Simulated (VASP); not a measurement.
**Driving VASP from ASE on YSi**

Do ASE scripts that read YSi from different structure formats give one answer, and do several routes find one equilibrium volume? All runs use LDA. Left out of this account: 1 further run (fields: a reference on another mesh). The start is a computed cell from the Materials Project.

Main program and level: VASP 6.6.1; LDA; plane waves and PAW (Y_sv, Si).

## 1. The starting structure

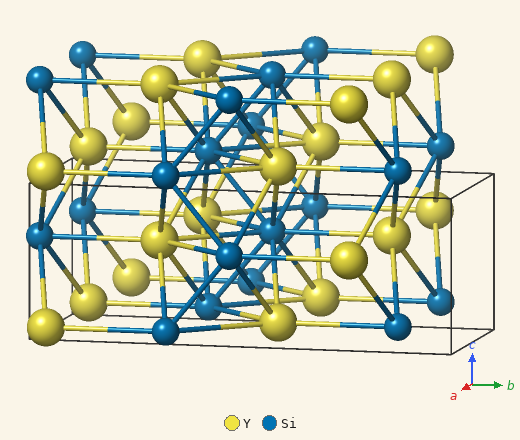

Start, viewed slightly off an axis; yttrium yellow, silicon blue. 2×1×2 cells are drawn. This picture shows the conventional cell, with its axes. Some periodic images of atoms are drawn too.

## 2. Self-consistent run (LDA, through ASE)

A single point through ASE, with the structure read from an extended xyz file.

Input file run.py:

```python
import numpy as np
from ase.calculators.vasp import Vasp
from ase.io import read
from ase.dft.bandgap import bandgap

atoms = read('YSi.xyz')

calc = Vasp(
    xc='lda',
    pp='LDA',
    prec='Accurate',
    encut=400,
    ediff=1e-06,
    nelm=100,
    ismear=-1,
    sigma=0.05,
    lreal=False,
    algo='Normal',
    nbands=21,
    lasph=True,
    lorbit=11,
    lwave=False,
    lcharg=False,
    kpar=4,
    isif=2,
    pp_version='64',
    setups={'Y': '_sv', 'Si': ''},
    kpts=(8, 8, 8),
    gamma=True,
    txt='vasp.out',
)
atoms.calc = calc

print("energy (eV):", round(atoms.get_potential_energy(), 6))
print("Fermi level (eV):", round(calc.get_fermi_level(), 4))
print("forces (eV/A):")
print(np.round(atoms.get_forces(), 4))
print("stress (GPa, Voigt, tension positive):", np.round(atoms.get_stress() * 160.21766, 3))
gap, p1, p2 = bandgap(calc, direct=False)
print("gap on the mesh (eV):", round(gap, 4))
```

Input file YSi.xyz:

```xyz
4
Lattice="2.1432990152 -5.2837738283 0.0000000000 2.1432990152 5.2837738283 0.0000000000 0.0000000000 0.0000000000 3.8336549400" Properties=species:S:1:pos:R:3 pbc="T T T"
Y      2.1432990152      3.7976826386      0.9584137350
Y      2.1432990152     -3.7976826386      2.8752412050
Si     2.1432990152      0.7981022011      0.9584137350
Si     2.1432990152     -0.7981022011      2.8752412050
```

Potentials, in the order of the species: Y_sv and Si (LDA family, release 64).

Command:

```console
$ export ASE_VASP_COMMAND="mpirun -np 4 vasp_std"
$ python run.py
```

The log of the run:

```text
energy (eV): -29.493827
Fermi level (eV): 5.4232
forces (eV/A):
[[ 0.      0.066  -0.    ]
 [ 0.     -0.066   0.    ]
 [ 0.      0.0425  0.    ]
 [ 0.     -0.0425  0.    ]]
stress (GPa, Voigt, tension positive): [ 5.115  4.717  4.693  0.    -0.    -0.   ]
gap on the mesh (eV): 0.0
```

Run time: 46 s. Hardware: 4 MPI ranks of AMD EPYC 7R43, shared host; peak memory 0.92 GiB; 2.9 min of CPU time.

Lines that name or quote the potential files are left out of all logs, and their timing lines are given in words.

ASE turned this into the INCAR:

```
ENCUT = 400.000000
SIGMA = 0.050000
EDIFF = 1.00e-06
ALGO = Normal
PREC = Accurate
ISIF = 2
ISMEAR = -1
KPAR = 4
LORBIT = 11
NBANDS = 21
NELM = 100
LASPH = .TRUE.
LCHARG = .FALSE.
LWAVE = .FALSE.
LREAL = .FALSE.
```

The KPOINTS that ASE wrote:

```
KPOINTS created by Atomic Simulation Environment
0
Gamma
8 8 8
0 0 0
```

VASP's own log, vasp.out:

```text
[banner, memory and clock lines left out]
running    4 mpi-ranks, on    1 nodes
 distrk:  each k-point on    1 cores,    4 groups
 distr:  one band on    1 cores,    1 groups

 POSCAR found type information on POSCAR Y Si
 POSCAR found :  2 types and       4 ions
 LDA part: xc-table for (Slater(with rela. corr.)+CA(PZ))
 , standard interpolation
 POSCAR, INCAR and KPOINTS ok, starting setup
 FFT: planning ... GRIDC
 FFT: planning ... GRID_SOFT
 FFT: planning ... GRID
 WAVECAR not read
 entering main loop
       N       E                     dE             d eps       ncg     rms          rms(c)
DAV:   1     0.102780638463E+03    0.10278E+03   -0.12595E+04  4418   0.110E+03
DAV:   2    -0.211845653394E+02   -0.12397E+03   -0.11936E+03  5177   0.258E+02
DAV:   3    -0.305940670882E+02   -0.94095E+01   -0.92869E+01  7788   0.458E+01
DAV:   4    -0.309356593847E+02   -0.34159E+00   -0.34053E+00  5718   0.905E+00
DAV:   5    -0.309473142798E+02   -0.11655E-01   -0.11653E-01  6666   0.147E+00    0.400E+01
DAV:   6    -0.296234894766E+02    0.13238E+01   -0.33680E+00  5058   0.777E+00    0.283E+01
DAV:   7    -0.295546373939E+02    0.68852E-01   -0.20022E+00  6885   0.625E+00    0.518E+00
DAV:   8    -0.295032556609E+02    0.51382E-01   -0.42833E-01  5074   0.303E+00    0.111E+00
DAV:   9    -0.295026670427E+02    0.58862E-03   -0.22764E-02  6391   0.887E-01    0.287E-01
DAV:  10    -0.295025761645E+02    0.90878E-04   -0.11915E-03  6267   0.226E-01    0.776E-02
DAV:  11    -0.295025626176E+02    0.13547E-04   -0.55581E-05  6590   0.478E-02    0.290E-02
DAV:  12    -0.295025620922E+02    0.52548E-06   -0.71329E-06  5334   0.150E-02
   1 F= -.29502562E+02 E0= -.29493827E+02  d E =-.174705E-01
```

OUTCAR, selected parts (step 2):

```text
ion  position               nearest neighbor table
   1  0.141  0.859  0.250-   4 2.96   4 2.96   4 2.96   4 2.96   3 3.00   3 3.13   3 3.13   2 3.54
                             2 3.54   2 3.69   2 3.69   2 3.69   2 3.69
   2  0.859  0.141  0.750-   3 2.96   3 2.96   3 2.96   3 2.96   4 3.00   4 3.13   4 3.13   1 3.54
                             1 3.54   1 3.69   1 3.69   1 3.69   1 3.69
   3  0.424  0.576  0.250-   4 2.49   4 2.49   2 2.96   2 2.96   2 2.96   2 2.96   1 3.00   1 3.13
                             1 3.13
   4  0.576  0.424  0.750-   3 2.49   3 2.49   1 2.96   1 2.96   1 2.96   1 2.96   2 3.00   2 3.13
                             2 3.13

  LATTYP: Found a base centered orthorhombic cell.
 ALAT       =     4.2865980304
 B/A-ratio  =     2.4652527673
 C/A-ratio  =     0.8943350678

 Subroutine GETGRP returns: Found  8 space group operations
 (whereof  4 operations were pure point group operations)

The static configuration has the point symmetry C_2h.
 The point group associated with its full space group is D_2h.

 Found    105 irreducible k-points:

   k-points           NKPTS =    105   k-points in BZ     NKDIM =    105   number of bands    NBANDS=     21

   dimension x,y,z NGX =    40 NGY =   40 NGZ =   28
   dimension x,y,z NGXF=    80 NGYF=   80 NGZF=   56

   ENCUT  =  400.0 eV  29.40 Ry    5.42 a.u.   9.30  9.30  6.25*2*pi/ulx,y,z

   NELECT =      30.0000    total number of electrons

 k-points in reciprocal lattice and weights: KPOINTS created by Atomic Simulation Env
   0.00000000  0.00000000  0.00000000       0.002
   0.12500000  0.00000000  0.00000000       0.008
   0.25000000  0.00000000  0.00000000       0.008
   0.37500000  0.00000000  0.00000000       0.008
   0.50000000  0.00000000  0.00000000       0.004
   0.12500000  0.12500000  0.00000000       0.004
   0.25000000  0.12500000  0.00000000       0.008
   0.37500000  0.12500000  0.00000000       0.008
   0.50000000  0.12500000  0.00000000       0.008
[...]
-0.37500000  0.37500000  0.50000000       0.004
   0.50000000  0.50000000  0.50000000       0.002

 average (electrostatic) potential at core
       1 -34.7161       2 -34.7161       3 -85.2744       4 -85.2744

 E-fermi :   5.4232

 k-point     1 :       0.0000    0.0000    0.0000
  band No.  band energies     occupation
    ...
     10      -0.5548      2.00000
     11       2.6284      2.00000
     12       3.0740      2.00000
     13       3.7706      2.00000
     14       4.1423      2.00000
     15       5.6117      0.04506
     16       6.1608      0.00000
     17       7.1267      0.00000
     18       7.9353      0.00000
     19       7.9488      0.00000
    ...

 k-point     2 :       0.1250    0.0000    0.0000
  band No.  band energies     occupation
    ...
     10      -0.4696      2.00000
     11       2.0160      2.00000
     12       3.5461      2.00000
     13       3.6793      2.00000
     14       4.1520      2.00000
     15       5.7266      0.00462
     16       5.9426      0.00006
     17       6.7660      0.00000
     18       7.2058      0.00000
     19       8.1543      0.00000
    ...

 k-point     3 :       0.2500    0.0000    0.0000
  band No.  band energies     occupation
    ...
     10      -0.2621      2.00000
     11       1.4472      2.00000
     12       3.4399      2.00000
     13       3.5784      2.00000
     14       3.9361      2.00000
     15       5.7238      0.00489
     16       6.3349      0.00000
     17       6.5380      0.00000
     18       6.8949      0.00000
     19       7.3786      0.00000
    ...

  Total       -2.7718727     -2.5564950     -2.5434994      0.0000000     -0.0000000      0.0000000
  in kB      -51.1462573    -47.1721343    -46.9323411      0.0000000     -0.0000000      0.0000000
  external PRESSURE =     -48.4169109 kB  Pullay stress =       0.0000000 kB

  energy-cutoff  :      400.00
  volume of cell :       86.83
      direct lattice vectors                 reciprocal lattice vectors
     2.143299015 -5.283773828  0.000000000     0.233285228 -0.094629334  0.000000000
     2.143299015  5.283773828  0.000000000     0.233285228  0.094629334  0.000000000
     0.000000000  0.000000000  3.833654940     0.000000000  0.000000000  0.260847681

 POSITION                                       TOTAL-FORCE (eV/Angst)
 -----------------------------------------------------------------------------------
      2.14330      3.79768      0.95841         0.000000      0.066020     -0.000000
      2.14330     -3.79768      2.87524         0.000000     -0.066020      0.000000
      2.14330      0.79810      0.95841         0.000000      0.042539      0.000000
      2.14330     -0.79810      2.87524         0.000000     -0.042539      0.000000
 -----------------------------------------------------------------------------------
    total drift:                               -0.000000      0.000000     -0.000000

  FREE ENERGIE OF THE ION-ELECTRON SYSTEM (eV)
  ---------------------------------------------------
  free  energy   TOTEN  =       -29.5025620922 eV

  energy  without entropy=      -29.4850916397  energy(sigma->0) =      -29.49382687

 total charge
# of ion       s       p       d       f       tot
--------------------------------------------------
    1        2.187   6.366   1.076   0.026   9.655
    2        2.187   6.366   1.076   0.026   9.655
    3        0.769   0.904   0.000   0.000   1.674
    4        0.769   0.904   0.000   0.000   1.674
--------------------------------------------------
tot          5.913  14.540   2.152   0.053  22.657

[... 3 further parts left out ...]
```

At this level the cell is under a tension of 4.8 GPa, so at these settings it is away from equilibrium.

This step gave:

```
SCF cycles              : 12
electrons               : 30
bands                   : 21
irreducible k-points    : 105
symmetry operations     : 8
free energy (TOTEN)     : -29.50 eV
energy at zero smearing : -29.49 eV
Fermi energy            : 5.423 eV
pressure                : -4.842 GPa
metallic                : yes
```

Force by atom:

| atom | x (eV/Å) | y (eV/Å) | z (eV/Å) | size |
| --- | --- | --- | --- | --- |
| Y1 | 0.0000 | 0.0660 | 0.0000 | 0.0660 |
| Y2 | 0.0000 | -0.0660 | 0.0000 | 0.0660 |
| Si3 | 0.0000 | 0.0425 | 0.0000 | 0.0425 |
| Si4 | 0.0000 | -0.0425 | 0.0000 | 0.0425 |

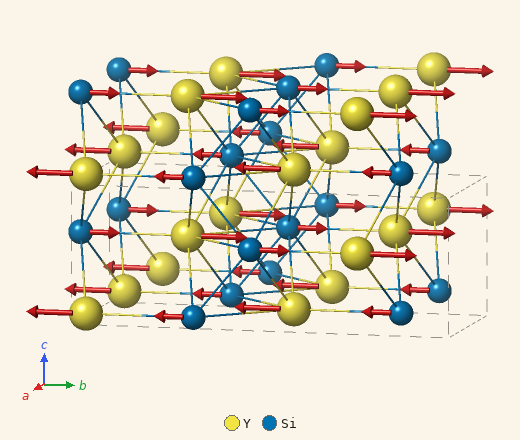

Force as arrows, the longest 0.0660 eV/Å. 2×1×2 conventional cells are drawn. Some periodic images of atoms are drawn too.

The pressure is -4.84 GPa and the largest force 0.066 eV/Å, so the cell is not at a minimum at these settings.

## 3. A single point (LDA, through ASE)

System of this step: YSi. Symmetry: Cmcm, No. 63, orthorhombic system. The conventional cell has a = 4.287 Å, b = 10.568 Å, c = 3.834 Å, α = 90.00°, β = 90.00°, γ = 90.00°. Y has 7 Si at 2.96 to 3.13 Å nearest. Nearest to Si lie 2 Si at 2.49 Å and 7 Y at 2.96 to 3.13 Å. Farther neighbours are not listed.

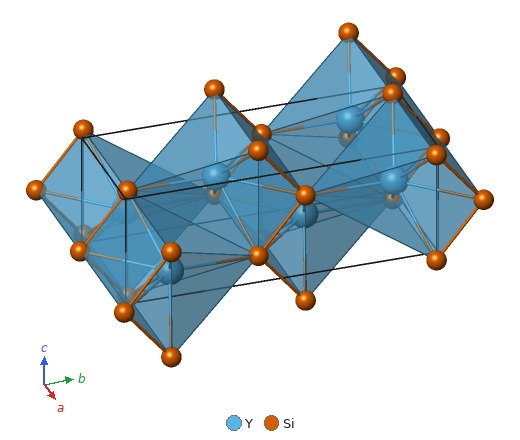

The cell of this step (yttrium blue, silicon orange). Some periodic images of atoms are drawn too.

The single point through ASE, with the structure read from a CIF with its space group. The file expands to the conventional cell of 8 atoms, on a 5×2×5 mesh.

Changes to run.py since step 2:

```diff
@@ -5,3 +5,3 @@
 
-atoms = read('YSi.xyz')
+atoms = read('YSi.cif')
 
@@ -18,3 +18,3 @@
     algo='Normal',
-    nbands=21,
+    nbands=38,
     lasph=True,
@@ -27,3 +27,3 @@
     setups={'Y': '_sv', 'Si': ''},
-    kpts=(8, 8, 8),
+    kpts=(5, 2, 5),
     gamma=True,
```

Input file YSi.cif:

```cif
data_YSi
_cell_length_a 4.28659803
_cell_length_b 10.56754766
_cell_length_c 3.83365494
_cell_angle_alpha 90.00000000
_cell_angle_beta 90.00000000
_cell_angle_gamma 90.00000000
_space_group_name_H-M_alt 'Cmcm'
_space_group_name_Hall '-C 2c 2'
_space_group_IT_number 63
loop_
_space_group_symop_operation_xyz
'x,y,z'
'-x,-y,-z'
'-x,-y,z+1/2'
'x,y,-z+1/2'
'x,-y,-z'
'-x,y,z'
'-x,y,-z+1/2'
'x,-y,z+1/2'
'x+1/2,y+1/2,z'
'-x+1/2,-y+1/2,-z'
'-x+1/2,-y+1/2,z+1/2'
'x+1/2,y+1/2,-z+1/2'
'x+1/2,-y+1/2,-z'
'-x+1/2,y+1/2,z'
'-x+1/2,y+1/2,-z+1/2'
'x+1/2,-y+1/2,z+1/2'
loop_
_atom_site_label
_atom_site_type_symbol
_atom_site_symmetry_multiplicity
_atom_site_Wyckoff_symbol
_atom_site_fract_x
_atom_site_fract_y
_atom_site_fract_z
_atom_site_occupancy
Y1 Y 4 c 0.5000000000 0.3593721800 0.7500000000 1
Si1 Si 4 c 0.5000000000 0.0755238800 0.7500000000 1
```

The log of the run:

```text
energy (eV): -58.911039
Fermi level (eV): 5.2764
forces (eV/A):
[[-0.      0.1212  0.    ]
 [ 0.     -0.1212  0.    ]
 [-0.      0.1212  0.    ]
 [-0.     -0.1212  0.    ]
 [ 0.      0.0221  0.    ]
 [-0.     -0.0221 -0.    ]
 [ 0.      0.0221 -0.    ]
 [-0.     -0.0221 -0.    ]]
stress (GPa, Voigt, tension positive): [ 5.196  5.129  4.002 -0.    -0.    -0.   ]
gap on the mesh (eV): 0.0
```

It took 30 s on 4 MPI ranks; peak memory 0.77 GiB.

The INCAR that ASE wrote:

```
ENCUT = 400.000000
SIGMA = 0.050000
EDIFF = 1.00e-06
ALGO = Normal
PREC = Accurate
ISIF = 2
ISMEAR = -1
KPAR = 4
LORBIT = 11
NBANDS = 38
NELM = 100
LASPH = .TRUE.
LCHARG = .FALSE.
LWAVE = .FALSE.
LREAL = .FALSE.
```

ASE turned this into the KPOINTS:

```
KPOINTS created by Atomic Simulation Environment
0
Gamma
5 2 5
0 0 0
```

VASP's own log, vasp.out:

```text
[banner, memory and clock lines left out]
running    4 mpi-ranks, on    1 nodes
 distrk:  each k-point on    1 cores,    4 groups
 distr:  one band on    1 cores,    1 groups

 POSCAR found type information on POSCAR Y Si
 POSCAR found :  2 types and       8 ions
 LDA part: xc-table for (Slater(with rela. corr.)+CA(PZ))
 , standard interpolation
 POSCAR, INCAR and KPOINTS ok, starting setup
 FFT: planning ... GRIDC
 FFT: planning ... GRID_SOFT
 FFT: planning ... GRID
 WAVECAR not read
 entering main loop
       N       E                     dE             d eps       ncg     rms          rms(c)
DAV:   1     0.266859362068E+03    0.26686E+03   -0.24834E+04  1368   0.123E+03
DAV:   2    -0.354172555025E+02   -0.30228E+03   -0.29354E+03  1610   0.308E+02
DAV:   3    -0.601936508386E+02   -0.24776E+02   -0.24453E+02  2136   0.585E+01
DAV:   4    -0.618473620699E+02   -0.16537E+01   -0.16462E+01  2000   0.147E+01
DAV:   5    -0.619110878385E+02   -0.63726E-01   -0.63704E-01  1930   0.281E+00    0.565E+01
DAV:   6    -0.591672569729E+02    0.27438E+01   -0.77473E+00  1514   0.876E+00    0.403E+01
DAV:   7    -0.591543978688E+02    0.12859E-01   -0.55964E+00  1994   0.775E+00    0.507E+00
DAV:   8    -0.589432418619E+02    0.21116E+00   -0.14978E+00  1584   0.417E+00    0.136E+00
DAV:   9    -0.589456096891E+02   -0.23678E-02   -0.93021E-02  1898   0.129E+00    0.550E-01
DAV:  10    -0.589451133111E+02    0.49638E-03   -0.44227E-03  1814   0.259E-01    0.283E-01
DAV:  11    -0.589450361104E+02    0.77201E-04   -0.57240E-04  1714   0.132E-01    0.436E-02
DAV:  12    -0.589450417376E+02   -0.56273E-05   -0.57584E-05  2032   0.274E-02    0.425E-02
DAV:  13    -0.589450421092E+02   -0.37155E-06   -0.74554E-06  1386   0.134E-02
   1 F= -.58945042E+02 E0= -.58911039E+02  d E =-.680067E-01
```

OUTCAR, selected parts (step 3):

```text
  LATTYP: Found a simple orthorhombic cell.
 ALAT       =     3.8336549400
 B/A-ratio  =     1.1181491546
 C/A-ratio  =     2.7565202986

 Found     18 irreducible k-points:

   k-points           NKPTS =     18   k-points in BZ     NKDIM =     18   number of bands    NBANDS=     38

   dimension x,y,z NGX =    28 NGY =   70 NGZ =   28
   dimension x,y,z NGXF=    56 NGYF=  140 NGZF=   56

   ENCUT  =  400.0 eV  29.40 Ry    5.42 a.u.   6.99 17.23  6.25*2*pi/ulx,y,z

   NELECT =      60.0000    total number of electrons

 E-fermi :   5.2764

 k-point     1 :       0.0000    0.0000    0.0000
  band No.  band energies     occupation
    ...
     25       3.5834      2.00000
     26       3.7918      2.00000
     27       4.1460      2.00000
     28       4.3162      2.00000
     29       4.7280      1.99997
     30       5.6224      0.00197
     31       6.1573      0.00000
     32       6.7804      0.00000
     33       7.1197      0.00000
     34       7.1382      0.00000
    ...

 k-point     2 :       0.2000    0.0000    0.0000
  band No.  band energies     occupation
    ...
     25       3.5896      2.00000
     26       3.7745      2.00000
     27       4.0030      2.00000
     28       4.6734      1.99999
     29       5.0242      1.98719
     30       5.5895      0.00381
     31       5.9870      0.00000
     32       6.3367      0.00000
     33       6.6039      0.00000
     34       6.7348      0.00000
    ...

  Total       -5.6320046     -5.5598231     -4.3376133      0.0000000     -0.0000000      0.0000000
  in kB      -51.9605320    -51.2945898    -40.0185563      0.0000000     -0.0000000      0.0000000
  external PRESSURE =     -47.7578927 kB  Pullay stress =       0.0000000 kB

  energy-cutoff  :      400.00
  volume of cell :      173.66
      direct lattice vectors                 reciprocal lattice vectors
     4.286598030  0.000000000  0.000000000     0.233285228  0.000000000  0.000000000
     0.000000000 10.567547660  0.000000000     0.000000000  0.094629334  0.000000000
     0.000000000  0.000000000  3.833654940     0.000000000  0.000000000  0.260847681

 POSITION                                       TOTAL-FORCE (eV/Angst)
 -----------------------------------------------------------------------------------
      2.14330      3.79768      2.87524        -0.000000      0.121155      0.000000
      2.14330      6.76987      0.95841         0.000000     -0.121155      0.000000
      0.00000      9.08146      2.87524        -0.000000      0.121155      0.000000
      0.00000      1.48609      0.95841        -0.000000     -0.121155      0.000000
      2.14330      0.79810      2.87524         0.000000      0.022135      0.000000
      2.14330      9.76945      0.95841        -0.000000     -0.022135     -0.000000
      0.00000      6.08188      2.87524         0.000000      0.022135     -0.000000
      0.00000      4.48567      0.95841        -0.000000     -0.022135     -0.000000
 -----------------------------------------------------------------------------------
    total drift:                                0.000000      0.000000      0.000000

  FREE ENERGIE OF THE ION-ELECTRON SYSTEM (eV)
  ---------------------------------------------------
  free  energy   TOTEN  =       -58.9450421092 eV

  energy  without entropy=      -58.8770354208  energy(sigma->0) =      -58.91103876

 total charge
# of ion       s       p       d       f       tot
--------------------------------------------------
    1        2.186   6.366   1.077   0.027   9.656
    2        2.186   6.366   1.077   0.027   9.656
    3        2.186   6.366   1.077   0.027   9.656
    4        2.186   6.366   1.077   0.027   9.656
    5        0.768   0.907   0.000   0.000   1.675
    6        0.768   0.907   0.000   0.000   1.675
    7        0.768   0.907   0.000   0.000   1.675
    8        0.768   0.907   0.000   0.000   1.675
--------------------------------------------------
tot         11.815  29.092   4.309   0.106  45.323

[... 2 parts as in an earlier step ...]

[... 7 further parts left out ...]
```

The k-mesh is coarse for a metal.

This step gave:

- SCF cycles: 13
- electrons: 60
- bands: 38
- irreducible k-points: 18
- free energy (TOTEN): -58.9450 eV
- energy at zero smearing: -58.9110 eV
- Fermi energy: 5.276 eV
- pressure: -4.776 GPa

Force by atom:

| atom | x (eV/Å) | y (eV/Å) | z (eV/Å) | size |
| --- | --- | --- | --- | --- |
| Y1 | 0.000 | 0.121 | 0.000 | 0.121 |
| Y2 | 0.000 | -0.121 | 0.000 | 0.121 |
| Y3 | 0.000 | 0.121 | 0.000 | 0.121 |
| Y4 | 0.000 | -0.121 | 0.000 | 0.121 |
| Si5 | 0.000 | 0.022 | 0.000 | 0.022 |
| Si6 | 0.000 | -0.022 | 0.000 | 0.022 |
| Si7 | 0.000 | 0.022 | 0.000 | 0.022 |
| Si8 | 0.000 | -0.022 | 0.000 | 0.022 |

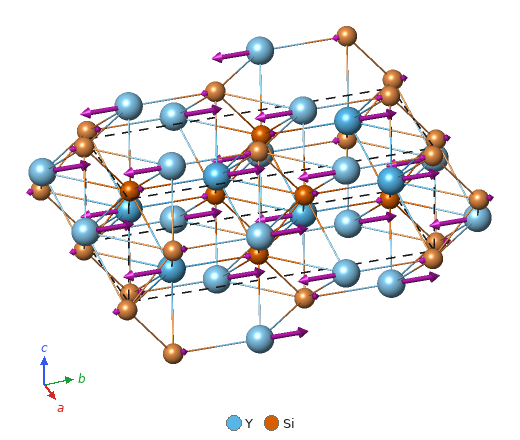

Force as arrows, the longest 0.121 eV/Å. Some periodic images of atoms are drawn too.

The energy lies +9.58 meV an atom from the first script, since this cell and mesh sample the zone at other points.

(Continued in part 2 of 3.)

[Lines on the potential files, build, host, timing and source positions are cut from VASP's logs without a mark.]

[Logs are printed without paths, hosts, clocks, repeated set-up lines and the standing remarks that a program may print on its own settings, such as how far it seeks lower states.]

[Hosts, paths, dates, database ids (printed as entryN), source tags and the programs' standing remarks are cut or masked in the printed files.]

[A measured line is paired with the nearest computed mode of its activity, which favours agreement.]

[In band tables of VASP the shares of atoms and orbitals are scaled to a sum of 1 inside the atoms' spheres.]
